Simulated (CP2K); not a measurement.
# C2H6AsB (SMILES C=CB[AsH2]), step by step, part 2 of 2

CP2K 2026.2. Earlier steps stand in the parts before.

## Step 3: A structure relaxation at GFN1-xTB (run 2)

The input, molecule.pdb:

```
HETATM    1 C    MOL A   1       0.550   0.594  -2.593  1.00  0.00           C
HETATM    2 C    MOL A   1      -0.378  -0.135  -1.969  1.00  0.00           C
HETATM    3 B    MOL A   1      -0.192  -0.739  -0.561  1.00  0.00           B
HETATM    4 As   MOL A   1      -1.676  -1.822   0.309  1.00  0.00          AS
HETATM    5 H    MOL A   1       0.406   1.012  -3.579  1.00  0.00           H
HETATM    6 H    MOL A   1       1.504   0.797  -2.133  1.00  0.00           H
HETATM    7 H    MOL A   1      -1.313  -0.297  -2.503  1.00  0.00           H
HETATM    8 H    MOL A   1       0.825  -0.550  -0.003  1.00  0.00           H
HETATM    9 H    MOL A   1      -1.014  -1.744   1.663  1.00  0.00           H
HETATM   10 H    MOL A   1      -2.447  -0.581   0.687  1.00  0.00           H
END
```

The input, run.inp:

```
&GLOBAL
 PROJECT run
 RUN_TYPE GEO_OPT
 PRINT_LEVEL LOW
&END GLOBAL

&FORCE_EVAL
 METHOD Quickstep
 &DFT
  &QS
   METHOD XTB
   EPS_DEFAULT 1.0E-10
   &XTB
    GFN_TYPE TBLITE
    &TBLITE
     METHOD GFN1
    &END TBLITE
    CHECK_ATOMIC_CHARGES F
   &END XTB
  &END QS
  &POISSON
   PERIODIC NONE
   POISSON_SOLVER ANALYTIC
  &END POISSON
  # SCF settings
  &SCF
   SCF_GUESS ATOMIC
   EPS_SCF 1.0E-07
   MAX_SCF 150
   ADDED_MOS 2
   &DIAGONALIZATION
    ALGORITHM STANDARD
   &END DIAGONALIZATION
   &MIXING
    METHOD DIRECT_P_MIXING
    ALPHA 0.4
   &END MIXING
   &SMEAR ON
    METHOD FERMI_DIRAC
    ELECTRONIC_TEMPERATURE [K] 300
   &END SMEAR
  &END SCF
  &PRINT
   &MOMENTS
    PERIODIC F
    REFERENCE COM
    MAX_MOMENT 1
   &END MOMENTS
   &MULLIKEN OFF
   &END MULLIKEN
   &HIRSHFELD OFF
   &END HIRSHFELD
  &END PRINT
 &END DFT
 &SUBSYS
  &CELL
   ABC 20 18.8 21.2
   PERIODIC NONE
  &END CELL
  &TOPOLOGY
   COORD_FILE_NAME molecule.pdb
   COORD_FILE_FORMAT PDB
   CONN_FILE_FORMAT OFF
   &CENTER_COORDINATES
   &END CENTER_COORDINATES
  &END TOPOLOGY
 &END SUBSYS
&END FORCE_EVAL

# ionic moves
&MOTION
 &GEO_OPT
  OPTIMIZER LBFGS
  MAX_ITER 100
  MAX_FORCE 4.5E-04
  RMS_FORCE 3.0E-04
 &END GEO_OPT
 &PRINT
  &TRAJECTORY
   &EACH
    GEO_OPT 1
   &END EACH
  &END TRAJECTORY
  &FORCES ON
   &EACH
    GEO_OPT 1
   &END EACH
  &END FORCES
  &RESTART OFF
  &END RESTART
  &RESTART_HISTORY OFF
  &END RESTART_HISTORY
 &END PRINT
&END MOTION
```

The run is started by

```bash
$ OMP_NUM_THREADS=1 cp2k.psmp run.inp > run.out
```

Output:

```text
CP2K| version string:                                       CP2K version 2026.2
 CP2K| Input file name                                                   run.inp

 GLOBAL| Basis set file name                                           BASIS_SET
 GLOBAL| Potential file name                                           POTENTIAL
 GLOBAL| Coordinate file name                                       molecule.pdb
 GLOBAL| Method name                                                        CP2K
 GLOBAL| Project name                                                        run
 GLOBAL| Run type                                                        GEO_OPT
 GLOBAL| FFT library                                                       FFTW3
 GLOBAL| Diagonalization library                                       ScaLAPACK
 GLOBAL| Global print level                                                  LOW
 GLOBAL| Total number of message passing processes                             1
 GLOBAL| Number of threads for this process                                    1
 GLOBAL| CPU model name                                                  UNKNOWN

                  #####   #####        #     #   #     #       #
                 #     # #     #      #    ##### #     #   # #####  ####
                 #     # #           #       #   ###   #       #   #    #
                 #     #  #####     #        #   #  #  #   #   #   ######
                 #   # #       #   #         #   #   # #   #   #   #
                 #    #  #     #  #          #   #  #  # # #   #    #   #
                  #### #  #####  #           #   ###   ##  #   #     ###

                                   GFN1-xTB
                                 Version 0.0

 TOTAL NUMBERS AND MAXIMUM NUMBERS

  Total number of            - Atomic kinds:                                   4
                             - Atoms:                                         10
                             - Shell sets:                                    21
                             - Shells:                                        21
                             - Primitive Cartesian functions:                118
                             - Cartesian basis functions:                     34
                             - Spherical basis functions:                     33

  Maximum angular momentum of the orbital basis functions:                     2

 SCF PARAMETERS         Density guess:                                    ATOMIC
                        --------------------------------------------------------
                        max_scf:                                             150
                        max_scf_history:                                       0
                        max_diis:                                              4
                        --------------------------------------------------------
                        eps_scf:                                        1.00E-07
                        eps_scf_history:                                0.00E+00
                        eps_diis:                                       1.00E-01
                        eps_eigval:                                     1.00E-05
                        --------------------------------------------------------
                        level_shift [a.u.]:                             0.000000
                        added MOs                                        22    0
                        --------------------------------------------------------
                        Mixing method:                           DIRECT_P_MIXING
                        --------------------------------------------------------
                        Smear method:                                FERMI_DIRAC
                        Electronic temperature [K]:                        300.0
                        Electronic temperature [a.u.]:                  9.50E-04
                        Accuracy threshold:                             1.00E-10
                        --------------------------------------------------------
                        No outer SCF

 *******************************************************************************
 ***                     STARTING GEOMETRY OPTIMIZATION                      ***
 ***                                 L-BFGS                                  ***
 *******************************************************************************

 L-BFGS| RUNNING THE L-BFGS-B CODE
 L-BFGS| Machine precision = 2.220D-16

 L-BFGS| N =           30    M =            5
 L-BFGS| This problem is unconstrained.

 L-BFGS| At X0         0 variables are exactly at the bounds

 --------------------------
 OPTIMIZATION STEP:      1
 --------------------------

 Extrapolation method: initial_guess

 Number of electrons:                                                         22
 Number of occupied orbitals:                                                 11
 Number of molecular orbitals:                                                33

 Number of orbital functions:                                                 33
 Number of independent orbital functions:                                     33

 SCF WAVEFUNCTION OPTIMIZATION

[... 24 lines left out ...]
  Non-self consistent dispersion energy:                       -0.00315660890760
[... 56 lines left out ...]
  Total energy (extrapolated to T->0):                        -11.04939233136435
[... 53 lines left out ...]
 TB_DIPOLE| Moment [Debye]         -0.28112054      -0.06310930      -0.45579693
[... 70 lines left out ...]
  Total energy:                                               -11.17341018387415
[... 70 lines left out ...]
  Electrostatic energy:                                         0.00215809084290
[... 41 lines left out ...]
 OPT| RMS gradient is converged                                               NO
[... 68 lines left out ...]
 OPT| Convergence limit for RMS step size                           0.0015000000
[... 57 lines left out ...]
 TB_DIPOLE| Moment [Debye]         -0.34529510      -0.06745477      -0.30700574
[... 71 lines left out ...]
  Total energy:                                               -11.17419071711177
[... 69 lines left out ...]
  Electrostatic energy:                                         0.00222782365772
[... 41 lines left out ...]
 OPT| RMS gradient is converged                                               NO
[... 68 lines left out ...]
 OPT| Convergence limit for RMS step size                           0.0015000000
[... 57 lines left out ...]
 TB_DIPOLE| Moment [Debye]         -0.34868242      -0.09766155      -0.20584752
[... 62 lines left out ...]
 OPT| Maximum step size is converged                                          NO
[... 59 lines left out ...]
 TB_DIPOLE| Moment [a.u.]          -0.14000166      -0.03532167      -0.08941025
[... 70 lines left out ...]
  Fermi energy:                                                -0.34075585063915
[... 71 lines left out ...]
  Repulsive potential energy:                                   0.14584312700872
[... 41 lines left out ...]
 OPT| Convergence limit for RMS gradient                            0.0003000000
[... 65 lines left out ...]
 OPT| Maximum step size is converged                                          NO
[... 58 lines left out ...]
 TB_DIPOLE| Moment [a.u.]          -0.15241540      -0.03508623      -0.06434646
[... 69 lines left out ...]
  Fermi energy:                                                -0.34070546418394
[... 97 lines left out ...]
  Core Hamiltonian energy:                                    -11.32578392519905
[... 39 lines left out ...]
 OPT| Maximum gradient is converged                                           NO
[... 67 lines left out ...]
 OPT| Convergence limit for maximum step size                       0.0030000000
[... 58 lines left out ...]
 TB_DIPOLE| Ref. Point [Bohr]      17.90599826      16.26643650      21.29968326
[... 69 lines left out ...]
  Electronic entropic energy:                                  -0.00000000000000
[... 70 lines left out ...]
  Core Hamiltonian energy:                                    -11.32378752076870
[... 39 lines left out ...]
 OPT| Maximum gradient is converged                                           NO
[... 67 lines left out ...]
 OPT| Convergence limit for maximum step size                       0.0030000000
[... 58 lines left out ...]
 TB_DIPOLE| Ref. Point [Bohr]      17.91185815      16.25719949      21.31889655
[... 69 lines left out ...]
  Electronic entropic energy:                                  -0.00000000000000
[... 70 lines left out ...]
  Core Hamiltonian energy:                                    -11.32401987634881
[... 39 lines left out ...]
 OPT| Maximum gradient is converged                                           NO
[... 67 lines left out ...]
 OPT| Convergence limit for maximum step size                       0.0030000000
[... 58 lines left out ...]
 TB_DIPOLE| Ref. Point [Bohr]      17.92282388      16.25308172      21.31955965
[... 68 lines left out ...]
  Electronic entropic energy:                                  -0.00000000000000
[... 70 lines left out ...]
  Core Hamiltonian energy:                                    -11.32427270297755
[... 39 lines left out ...]
 OPT| Maximum gradient is converged                                           NO
[... 79 lines left out ...]
  *** SCF run converged in     9 steps ***
[... 40 lines left out ...]
 OPT| Convergence limit for maximum gradient                        0.0004500000
[... 61 lines left out ...]
 OPT| Total energy [hartree]                                      -11.1768461260
[... 62 lines left out ...]
 TB_DIPOLE| Dipole type                                             non-periodic
[... 67 lines left out ...]
  Non-self consistent dispersion energy:                       -0.00317999508231
[... 1 line left out ...]
  Electronic entropic energy:                                  -0.00000000000000
  Fermi energy:                                                -0.33917969588097

  Total energy:                                               -11.17684826942137
  Total energy (extrapolated to T->0):                        -11.17684826942137

 TB_DIPOLE| Dipole type                                             non-periodic
 TB_DIPOLE| Ref. Point [Bohr]      17.92595505      16.25450426      21.32522457
 TB_DIPOLE| Moment [a.u.]          -0.13559312      -0.04767500       0.00206511
 TB_DIPOLE| Moment [Debye]         -0.34464331      -0.12117776       0.00524899
 TB_DIPOLE| Derivative [a.u.]       0.00000000       0.00000000       0.00000000

 ENERGY| Total FORCE_EVAL ( QS ) energy [hartree]            -11.176848269421372

 L-BFGS| At iterate   41    f= -1.11768D+01    |proj g|=  3.69176D-04

 OPT| **************************************************************************
 OPT| Step number                                                             41
 OPT| Optimization method                                                  LBFGS
 OPT| Total energy [hartree]                                      -11.1768482694
 OPT| Effective energy change [hartree]                            -0.0000007563
 OPT| Decrease in energy                                                     YES
 OPT| Used time [s]                                                        0.032
 OPT|
 OPT| Maximum step size                                             0.0015043468
 OPT| Convergence limit for maximum step size                       0.0030000000
 OPT| Maximum step size is converged                                         YES
 OPT|
 OPT| RMS step size                                                 0.0006881588
 OPT| Convergence limit for RMS step size                           0.0015000000
 OPT| RMS step size is converged                                             YES
 OPT|
 OPT| Maximum gradient                                              0.0003691763
 OPT| Convergence limit for maximum gradient                        0.0004500000
 OPT| Maximum gradient is converged                                          YES
 OPT|
 OPT| RMS gradient                                                  0.0001304286
 OPT| Convergence limit for RMS gradient                            0.0003000000
 OPT| RMS gradient is converged                                              YES
 OPT| **************************************************************************
 OPT| Estimated peak process memory after this step [MiB]                    144

 *******************************************************************************
 ***                    GEOMETRY OPTIMIZATION COMPLETED                      ***
 *******************************************************************************

 write_final_structure: Optimization converged, writing XYZ file gladly:
  run-FINAL-1_41.xyz

 write_final_structure: Optimization converged, writing CIF file gladly:
  run-FINAL-1_41.cif

 write_final_structure: Done!

                    Reevaluating energy at the minimum

 Extrapolation method: ASPC

 Number of electrons:                                                         22
 Number of occupied orbitals:                                                 11
 Number of molecular orbitals:                                                33

 Number of orbital functions:                                                 33
 Number of independent orbital functions:                                     33

 SCF WAVEFUNCTION OPTIMIZATION

  Step     Update method      Time    Convergence         Total energy    Change
  ------------------------------------------------------------------------------
     1 TBLite/Diag 0.40E+00    0.0     0.00000003       -11.1768482694 -1.12E+01

  *** SCF run converged in     1 steps ***

  Core Hamiltonian energy:                                    -11.32444381025734
  Repulsive potential energy:                                   0.14858643104277
  Electrostatic energy:                                         0.00218910487551
  Self-consistent dispersion energy:                            0.00000000000000
  Non-self consistent dispersion energy:                       -0.00317999508231
  Correction for halogen bonding:                               0.00000000000000
  Electronic entropic energy:                                  -0.00000000000000
  Fermi energy:                                                -0.33917969703328

  Total energy:                                               -11.17684826942137
  Total energy (extrapolated to T->0):                        -11.17684826942137

 TB_DIPOLE| Dipole type                                             non-periodic
 TB_DIPOLE| Ref. Point [Bohr]      17.92595505      16.25450426      21.32522457
 TB_DIPOLE| Moment [a.u.]          -0.13559296      -0.04767482       0.00206505
 TB_DIPOLE| Moment [Debye]         -0.34464290      -0.12117729       0.00524884
 TB_DIPOLE| Derivative [a.u.]       0.00000000       0.00000000       0.00000000

 ENERGY| Total FORCE_EVAL ( QS ) energy [hartree]            -11.176848269421370

 MEMORY| Estimated peak process memory [MiB]                                 144

 -------------------------------------------------------------------------------
 -                                                                             -
 -                                T I M I N G                                  -
 -                                                                             -
 -------------------------------------------------------------------------------
 SUBROUTINE                       CALLS  ASD         SELF TIME        TOTAL TIME
                                MAXIMUM       AVERAGE  MAXIMUM  AVERAGE  MAXIMUM
 CP2K                                 1  1.0    0.003    0.003    1.634    1.634
 cp_geo_opt                           1  2.0    0.000    0.000    1.620    1.620
 geoopt_lbfgs                         1  3.0    0.002    0.002    1.620    1.620
 cp_opt_gopt_step                    41  4.0    0.008    0.008    1.608    1.608
 cp_eval_at                          47  5.0    0.008    0.008    1.599    1.599
 qs_forces                           46  6.0    0.005    0.005    1.580    1.580
 qs_energies                         47  7.0    0.003    0.003    1.319    1.319
 scf_env_do_scf                      47  8.0    0.002    0.002    0.953    0.953
 scf_env_do_scf_inner_loop          437  9.0    0.058    0.058    0.948    0.948
 qs_scf_new_mos                     437 10.0    0.006    0.006    0.758    0.758
 cp_dbcsr_plus_fm_fm_t              530 11.8    0.007    0.007    0.463    0.463
 calculate_dm_sparse                484 11.0    0.003    0.003    0.427    0.427
 dbcsr_multiply_generic             750 13.0    0.026    0.026    0.425    0.425
 init_scf_run                        47  8.0    0.001    0.001    0.244    0.244
 scf_env_initial_rho_setup           47  9.0    0.001    0.001    0.232    0.232
 -------------------------------------------------------------------------------

 -------------------------------------------------------------------------------
```

Wall time 2 s (1 thread of Arm Neoverse N1, shared host); peak memory 0.14 GiB.

Step by step:

| step | energy from the first frame kept (eV) | largest force (eV/Å) |
| --- | --- | --- |
| 1 | 0.0000 | 0.4308 |
| 3 | -0.0139 | 0.2399 |
| 5 | -0.0252 | 0.2652 |
| 7 | -0.0307 | 0.1934 |
| 9 | -0.0393 | 0.2087 |
| 11 | -0.0453 | 0.1668 |
| 13 | -0.0494 | 0.1170 |
| 15 | -0.0538 | 0.1948 |
| 17 | -0.0662 | 0.3099 |
| 19 | -0.0782 | 0.1937 |
| 21 | -0.0809 | 0.1543 |
| 23 | -0.0847 | 0.1563 |
| 25 | -0.0906 | 0.2519 |
| 27 | -0.0952 | 0.2726 |
| 29 | -0.0973 | 0.0543 |
| 31 | -0.0984 | 0.0809 |
| 33 | -0.0991 | 0.0656 |
| 35 | -0.0996 | 0.0455 |
| 37 | -0.1001 | 0.0422 |
| 39 | -0.1002 | 0.0248 |
| 41 | -0.1003 | 0.0231 |
| 42 | -0.1003 | 0.0231 |

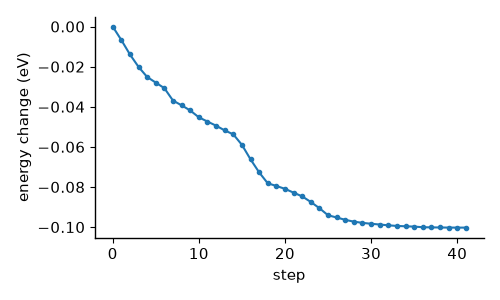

Energy along the run.

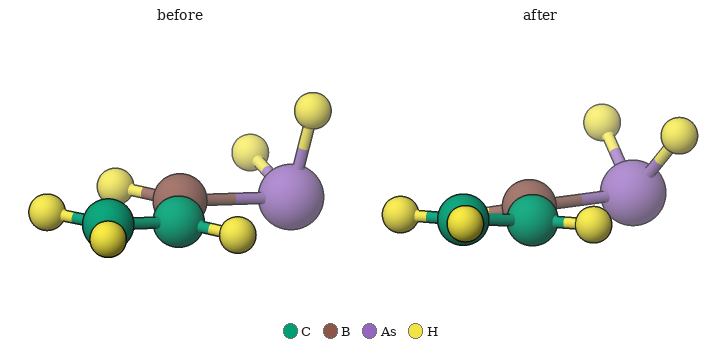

Before and after, at one scale.

After the run. Bond lengths: C1–C2 1.336 Å, C2–B3 1.541 Å, B3–As4 1.984 Å, C1–H5 1.084 Å, C1–H6 1.083 Å, C2–H7 1.088 Å, B3–H8 1.199 Å, As4–H9 1.483 Å, As4–H10 1.485 Å. Some angles: C1–C2–B3 122.7°, C2–B3–As4 122.3°, C1–C2–H7 117.9°, B3–C2–H7 119.2°, C2–C1–H5 123.1°, C2–C1–H6 121.5°, C2–B3–H8 116.5°, As4–B3–H8 120.4°, B3–As4–H9 97.1°, B3–As4–H10 97.6°.

## Step 4: Outcome

What follows sums up all 2 parts.

```
                                                  quantity         value
                  run 1, GFN1-xTB: total energy at the end  -11.17001 Eh
run 1, GFN1-xTB: dipole moment (from atomic charges alone)        0.17 D
                  run 2, GFN1-xTB: total energy at the end  -11.17685 Eh
run 2, GFN1-xTB: dipole moment (from atomic charges alone)        0.37 D
```

In words: The dipole (run 1, GFN1-xTB) comes from point charges on the atoms alone, without atomic dipoles, so it is partial. The optimisation (run 1, GFN1-xTB) took 8 steps and changed the energy by -0.014 eV. The dipole (run 2, GFN1-xTB) comes from point charges on the atoms alone, without atomic dipoles, so it is partial. The optimisation (run 2, GFN1-xTB) took 41 steps and changed the energy by -0.125 eV.
